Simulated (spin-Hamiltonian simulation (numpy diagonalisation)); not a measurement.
# EPR spectrum of Mo⁵⁺

The curve is the simulated first-derivative EPR signal of Mo⁵⁺ in a powder at 9.6 GHz. The parameters are chosen ones, not those of a real sample.

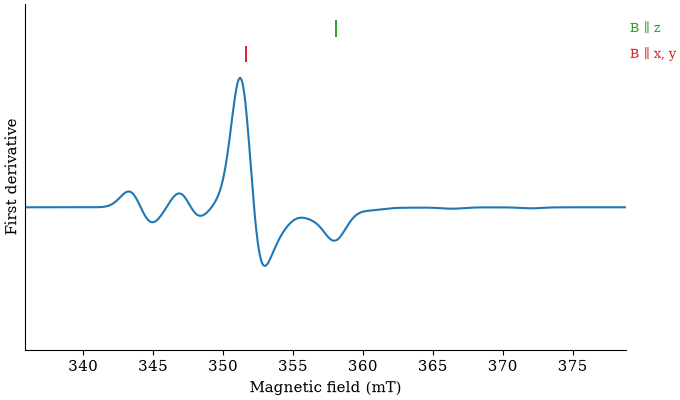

| parameter | value |
| --- | --- |
| electron spin S | 1/2 |
| g along x, y, z | 1.9507, 1.9507, 1.9157 |
| A(⁹⁵Mo) along x, y, z (MHz) | 73.5, 73.5, 150 |
| isotopes | natural |
| microwave frequency (GHz) | 9.6 |
| line width, peak to peak (mT) | 1.5 |

The marks above the curve show where single crystallites absorb with the field along the named axis, hyperfine splitting left out. The main signal is spread out because g depends on direction. It starts near 351.6 mT, where crystallites with the axis of largest g (1.9507) along the field absorb, and ends near 358.0 mT (g = 1.9157). A quarter of molybdenum atoms have a nuclear spin (⁹⁵Mo and ⁹⁷Mo, both 5/2), and the splitting of up to 5.6 mT a step puts their lines on both sides of the strong signal of the rest.
